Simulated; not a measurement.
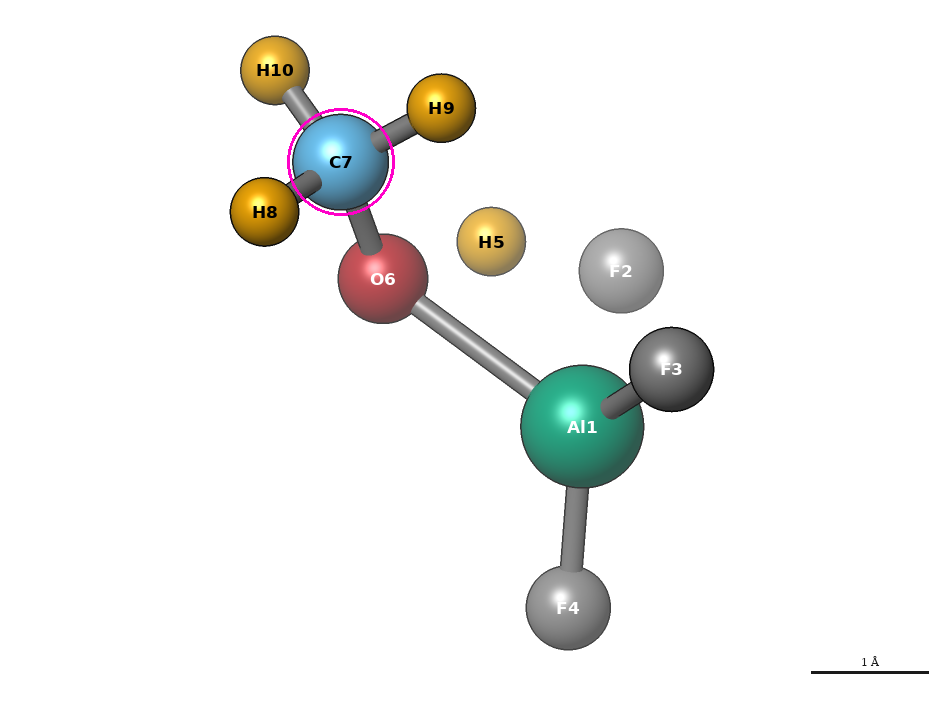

(Drawn from a calculation with the program.)

Orthographic view. Depth is shown by fading: the farther an atom, the more it takes the colour of the background. Geometry: start.

Which atoms are bonded to the circled atom?

Answer. The circled atom is C7; it is bonded to O6, H8, H9, H10.

Of C7 and H8, which is nearer the viewer?

Answer. H8; the bond to C7 points away from the viewer, so it looks shorter than its 1.10 Å.

Which two atoms are farthest apart in space?

Answer. F4 and H10, 5.29 Å.

What is the shortest path along bonds from the circled atom to F3?

Answer. C7–O6–Al1–F3, 3 bonds; through space the two are 3.47 Å apart.

Timing: the PBE0-D4/def2-SVP run behind this (10 atoms in its input) took 32 s of wall time on 8 threads of Arm Neoverse V2. The host was shared with other jobs. The program was a development build.
